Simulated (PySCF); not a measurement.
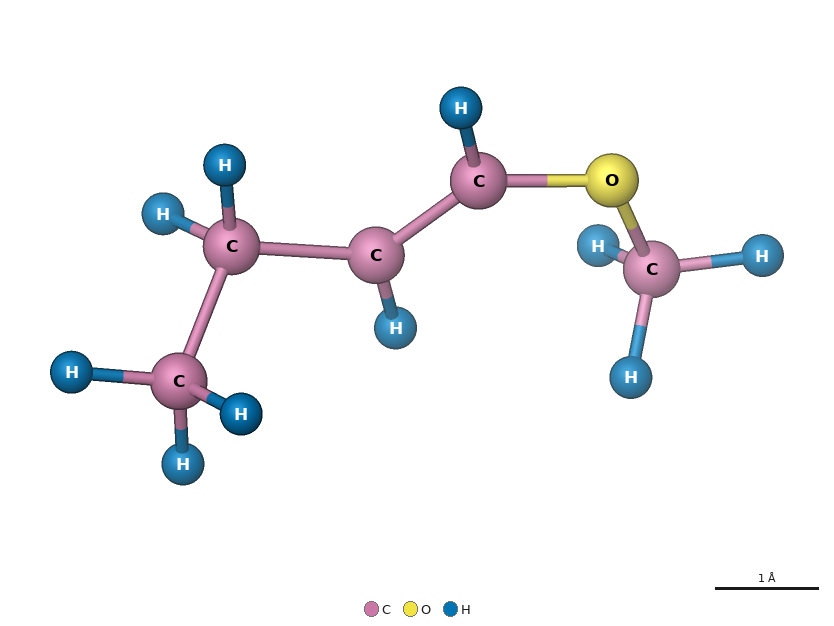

Depth is shown by fading: the farther an atom, the more it takes the colour of the background. The computed structure is the end point of a PBE0-D3(BJ)/def2-SVP optimisation. No frequency run is at hand to confirm it as a minimum. Masses are those of the most abundant isotopes; constants are for the rigid equilibrium geometry.

Question: What kind of rotor is it, and what are its rotational constants in cm⁻¹?

Answer: An asymmetric top (C1): A = 0.339, B = 0.0511, C = 0.0480 cm⁻¹. Ray's parameter κ is −0.98, close to the prolate limit.

Timing: the PBE0-D3(BJ)/def2-SVP geometry optimisation behind this (16 atoms in its input) took 44 s (wall time) on one thread (processor not recorded).
